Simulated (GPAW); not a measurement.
# Deformation density of Fe

Fe (space group Im3̄m, No. 229), with a = 2.863 Å. Plotted is the PBE density from GPAW (a 900 eV cutoff and 24 × 24 × 24 k-points) minus the superposed densities of free spherical atoms, in a plane that holds the shortest Fe–Fe distance. The run is spin-polarised and started ferromagnetic. Red marks more electrons than in the free atoms, blue fewer; grey discs hide the 0.65 Å about each nucleus in or near the plane.

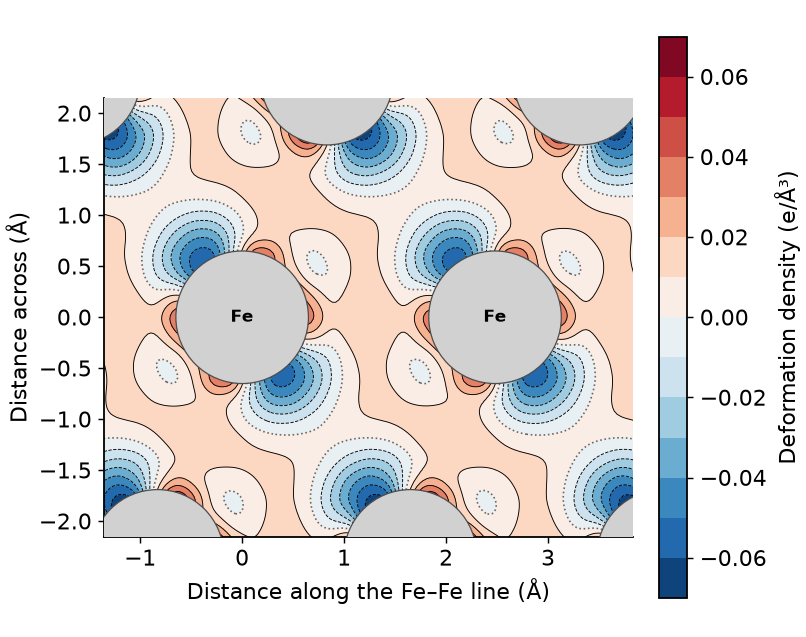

The two atoms are 2.48 Å apart. Halfway between them the deformation density is 0.021 e/Å³.

Unless a measurement is named, the values are calculated.

Run time: 30 s on 4 MPI ranks of Arm Neoverse V2, shared host (GPAW, SCF and density, PBE, spin-polarised, Fe, 1 atom, k-mesh 24×24×24, cutoff 900 eV).
